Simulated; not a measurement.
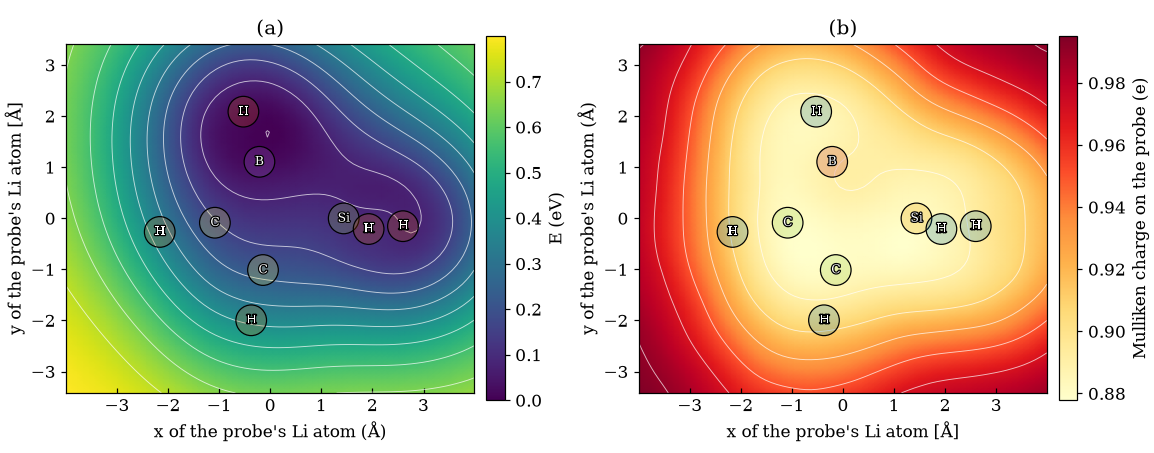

C₂H₅BSi (SMILES B1C=C[SiH2]1) with the probe Li+. 
- The probe is moved over a plane parallel to the molecule's main plane, 2.93 Å above it.
- Coordinates scanned: (1) x of the probe's Li atom; (2) y of the probe's Li atom.
- Nothing is relaxed (molecule and probe rigid).
- The scan uses a 15 × 13 grid.
- Energies are in eV, from the lowest grid point.
- All numbers below come from an electronic-structure code, RKS PBE-D4/def2-SVP.

Panel (a) is the energy; panel (b) is the computed Mulliken charge on the probe, in e.

In the figure: a smooth colour map with a few white contour lines, labelled circles for the molecule's atoms, projected on the plane. Between grid points the surface is interpolated.

How does the Mulliken charge on the probe vary over the map, and what is it at the lowest grid point?

Answer. Leaving out the highest fifth of the energies, it runs from 0.88 e at x of the probe's Li atom = −0.57 Å, y of the probe's Li atom = −0.57 Å [nearest 1 H at 2.70 Å] to 0.99 e at x of the probe's Li atom = 3.99 Å, y of the probe's Li atom = 3.42 Å. At the lowest grid point, x of the probe's Li atom = 0.00 Å, y of the probe's Li atom = 1.71 Å [nearest 1 H at 2.23 Å], it is 0.89 e.

```
y of the probe's Li atom ↓, x of the probe's Li atom →  −3.99  −3.42  −2.85  −2.28  −1.71  −1.14  −0.57  0.00  0.57  1.14  1.71  2.28  2.85  3.42  3.99
                                                  3.42   0.99   0.98   0.97   0.95   0.93   0.92   0.92  0.93  0.94  0.95  0.97  0.98  0.98  0.99  0.99
                                                  2.85   0.99   0.97   0.96   0.93   0.91   0.90   0.90  0.91  0.92  0.93  0.95  0.96  0.97  0.98  0.98
                                                  2.28   0.98   0.97   0.95   0.92   0.90   0.89   0.89  0.89  0.90  0.92  0.93  0.94  0.95  0.96  0.97
                                                  1.71   0.98   0.97   0.94   0.92   0.89   0.88   0.88  0.89  0.89  0.90  0.91  0.92  0.93  0.94  0.95
                                                  1.14   0.98   0.96   0.94   0.91   0.89   0.88   0.89  0.89  0.89  0.89  0.89  0.90  0.91  0.92  0.94
                                                  0.57   0.98   0.96   0.94   0.91   0.89   0.88   0.89  0.89  0.89  0.89  0.89  0.89  0.90  0.91  0.93
                                                  0.00   0.98   0.96   0.94   0.91   0.89   0.88   0.88  0.88  0.88  0.88  0.88  0.89  0.90  0.91  0.92
                                                 −0.57   0.98   0.96   0.94   0.92   0.89   0.88   0.88  0.88  0.88  0.88  0.88  0.89  0.90  0.91  0.92
                                                 −1.14   0.98   0.97   0.95   0.92   0.90   0.89   0.88  0.88  0.89  0.89  0.89  0.89  0.90  0.91  0.93
                                                 −1.71   0.98   0.97   0.95   0.93   0.91   0.90   0.89  0.90  0.90  0.90  0.91  0.91  0.92  0.93  0.94
                                                 −2.28   0.99   0.98   0.96   0.94   0.93   0.92   0.91  0.92  0.92  0.93  0.93  0.94  0.94  0.95  0.96
                                                 −2.85   0.99   0.98   0.97   0.96   0.94   0.94   0.93  0.94  0.94  0.95  0.96  0.96  0.96  0.97  0.98
                                                 −3.42   0.99   0.99   0.98   0.97   0.96   0.95   0.95  0.96  0.96  0.97  0.97  0.98  0.98  0.98  0.99
```

The run behind this (10 atoms in its input) needed 14 min of wall time on one thread of Arm Neoverse V1. Command: `dft run input.yaml --threads 1 --pin off --max-ram 2560MiB --backend cpu --events-out ev --progress --plain --runs-dir out`. The host was shared, so the time is rough. The program was a development build.
